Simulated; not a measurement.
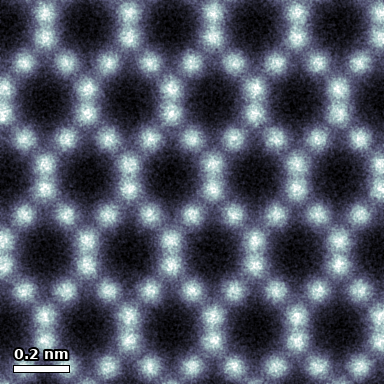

Integrated-DPC-like image of Pr (P6_3/mmc, No. 194). Simulated as the projected potential of neutral atoms (B = 0.5 Å²) blurred by a 0.50 Å probe, the thin-sample limit of integrated differential phase contrast. Shot noise was added. Model: the geometry relaxed with the program, DFT PBEsol, scalar-relativistic, plane waves, PAW.

```
Pr
1.0
     3.19649    0.00000    0.00000
    -1.59824    2.76824    0.00000
     0.00000    0.00000   10.54020
Pr
4
Cartesian
  0.0000 0.0000 0.0000
  0.0000 0.0000 5.2701
  0.0000 1.8455 2.6351
  1.5982 0.9227 7.9052
```

> Along which zone axis is the crystal seen: [210], [211], [101] or [310]? (Directions equivalent by symmetry count as one.)

[101]. The projected cells are 1.60 × 2.64 Å, 90° for [210]; 2.93 × 2.93 Å, 114° for [211]; 3.06 × 3.16 Å, 119° for [101]; 1.05 × 10.54 Å, 90° for [310], and the image repeats as the [101] one does.

The PBEsol cell relaxation behind this (4 atoms in its input) needed 67 s on 4 threads (processor not recorded). The program was a development build.
